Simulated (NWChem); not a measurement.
**Run report: HfH$_{4}$, property calculation**

The run: property calculation of HfH$_{4}$, multiplicity 2, SMILES [H][Hf]([H])([H])[H]. Method and program: HCTH/407/SBKJC-VDZ, UKS, core potentials sbkjc ecp (NWChem 7.3.0).

The geometry comes from this level: GFN2-xTB.

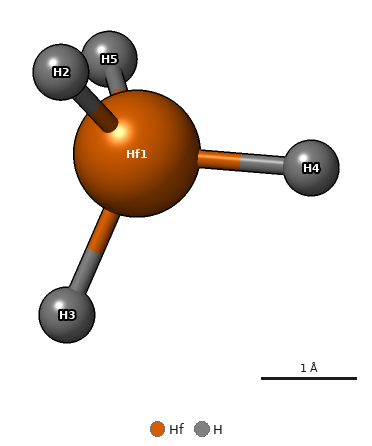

Figure 1. The input geometry (ball-and-stick view, seen at a tilt; atoms are numbered from 1 in the order of the input). Sticks mark near contacts. Bond lengths as drawn: H–Hf 1.86 Å.

The input
```
echo
start h4hf
title "H4Hf"
memory 2200 mb

geometry units angstrom noautosym nocenter noautoz
 load format xyz h4hf.xyz
end

basis spherical
 * library "sbkjc vdz ecp"
end

ecp
 Hf library "sbkjc ecp"
end

dft
 xc hcth407
 mult 2
 grid xfine
 iterations 75
 mulliken
 noprint "final vectors analysis"
end

property
 efieldgrad
 electrondensity
 esp
 octupole
end

task dft property
```

File h4hf.xyz
```
5
H4Hf
Hf     0.000070     0.000180    -0.000140
H      0.010430    -0.017760     1.863600
H      1.753220     0.010280    -0.631130
H     -0.886000     1.525370    -0.601880
H     -0.877720    -1.518080    -0.630450
```

Run on 1 thread of Intel Xeon (Granite Rapids), 16 GiB of memory available, shared host.

Launch command:
```bash
nwchem h4hf.nw > h4hf.out
```

The program's output
```
============================== echo of input deck ==============================
echo
start h4hf
title "H4Hf"
memory 2200 mb

geometry units angstrom noautosym nocenter noautoz
 load format xyz h4hf.xyz
end

basis spherical
 * library "sbkjc vdz ecp"
end

ecp
 Hf library "sbkjc ecp"
end

dft
 xc hcth407
 mult 2
 grid xfine
 iterations 75
 mulliken
 noprint "final vectors analysis"
end

property
 efieldgrad
 electrondensity
 esp
 octupole
end

task dft property
================================================================================

             Northwest Computational Chemistry Package (NWChem) 7.3.0
             --------------------------------------------------------

           Job information
           ---------------

    nwchem branch   = 7.3.0
    use scalapack   = T
    input           = h4hf.nw
    prefix          = h4hf.
    data base       = ./h4hf.db
    status          = startup
    nproc           =        1

           Memory information
           ------------------

    heap     =     72089600 doubles =      550.0 Mbytes
    stack    =     72089597 doubles =      550.0 Mbytes
    global   =    144179200 doubles =     1100.0 Mbytes (distinct from heap & stack)
    total    =    288358397 doubles =     2200.0 Mbytes
    verify   = yes
    hardfail = no

           Directory information
           ---------------------

  0 permanent = .
  0 scratch   = .

                                NWChem Input Module
                                -------------------

                                       H4Hf
                                       ----

 Scaling coordinates for geometry "geometry" by  1.889725989
 (inverse scale =  0.529177249)

                             Geometry "geometry" -> ""
                             -------------------------

 Output coordinates in angstroms (scale by  1.889725989 to convert to a.u.)

  No.       Tag          Charge          X              Y              Z
 ---- ---------------- ---------- -------------- -------------- --------------
    1 Hf                  72.0000     0.00007000     0.00018000    -0.00014000
    2 H                    1.0000     0.01043000    -0.01776000     1.86360000
    3 H                    1.0000     1.75322000     0.01028000    -0.63113000
    4 H                    1.0000    -0.88600000     1.52537000    -0.60188000
    5 H                    1.0000    -0.87772000    -1.51808000    -0.63045000

      Atomic Mass
      -----------

      Hf               179.946800
      H                  1.007825

 Effective nuclear repulsion energy (a.u.)      82.8219889384

            Nuclear Dipole moment (a.u.)
            ----------------------------
        X                 Y               Z
 ---------------- ---------------- ----------------
     0.0093919382     0.0241318009    -0.0187838763

            XYZ format geometry
            -------------------
     5
 geometry
 Hf                    0.00007000     0.00018000    -0.00014000
 H                     0.01043000    -0.01776000     1.86360000
 H                     1.75322000     0.01028000    -0.63113000
 H                    -0.88600000     1.52537000    -0.60188000
 H                    -0.87772000    -1.51808000    -0.63045000

 ==============================================================================
                                internuclear distances
 ------------------------------------------------------------------------------
       center one      |      center two      | atomic units |  angstroms
 ------------------------------------------------------------------------------
    2 H                |   1 Hf               |     3.52218  |     1.86386
    3 H                |   1 Hf               |     3.52107  |     1.86327
    4 H                |   1 Hf               |     3.52190  |     1.86371
    5 H                |   1 Hf               |     3.52165  |     1.86358
 ------------------------------------------------------------------------------
                         number of included internuclear distances:          4
 ==============================================================================

 ==============================================================================
                                 internuclear angles
 ------------------------------------------------------------------------------
        center 1       |       center 2       |       center 3       |  degrees
 ------------------------------------------------------------------------------
    2 H                |   1 Hf               |   3 H                |   109.48
    2 H                |   1 Hf               |   4 H                |   109.47
    2 H                |   1 Hf               |   5 H                |   109.45
    3 H                |   1 Hf               |   4 H                |   109.48
    3 H                |   1 Hf               |   5 H                |   109.45
    4 H                |   1 Hf               |   5 H                |   109.49
 ------------------------------------------------------------------------------
                            number of included internuclear angles:          6
 ==============================================================================

 Summary of "ao basis" -> "" (spherical)
 ------------------------------------------------------------------------------
       Tag                 Description            Shells   Functions and Types
 ---------------- ------------------------------  ------  ---------------------
 *                       sbkjc vdz ecp                on all atoms

                 ECP       "ecp basis" -> "" (cartesian)
                -----
  [basis functions not shown]

                              NWChem Property Module
                              ----------------------

                                       H4Hf

  itol2e modified to match energy
  convergence criterion.

                                 NWChem DFT Module
                                 -----------------

                                       H4Hf

                      Basis "ao basis" -> "ao basis" (spherical)
                      -----
  [basis functions not shown]

 Summary of "ao basis" -> "ao basis" (spherical)
 ------------------------------------------------------------------------------
       Tag                 Description            Shells   Functions and Types
 ---------------- ------------------------------  ------  ---------------------
 Hf                      sbkjc vdz ecp              11       31   4s4p3d
 H                       sbkjc vdz ecp               2        2   2s

 Summary of "ao basis" -> "ao basis" (spherical)
 ------------------------------------------------------------------------------
       Tag                 Description            Shells   Functions and Types
 ---------------- ------------------------------  ------  ---------------------
 Hf                      sbkjc vdz ecp              11       31   4s4p3d
 H                       sbkjc vdz ecp               2        2   2s

  Caching 1-el integrals
  number of electrons :                   16
  multiplicity        :                    2
 ------------------------------------------------------------------------
  no. of electrons and multiplicity not compatible                  16
 ------------------------------------------------------------------------
 ------------------------------------------------------------------------
  current input line :
    34: task dft property
 ------------------------------------------------------------------------
 ------------------------------------------------------------------------
 There is an error in the input file
 ------------------------------------------------------------------------

0: no. of electrons and multiplicity not compatible:Received an Error in Communication
  Errorcode: 16
```

What the run reported

- outcome: refused by the program

Diagnosis

Some settings of this run were drawn to be unusual or wrong (multiplicity set to 2 (from 1)). The program refused the input: “no. of electrons and multiplicity not compatible”

The NWChem run behind this (5 atoms in its input) lasted 0.64 s of wall time on one thread of Intel Xeon 6975P-C (Granite Rapids). The machine was shared with other jobs, which can slow a run.
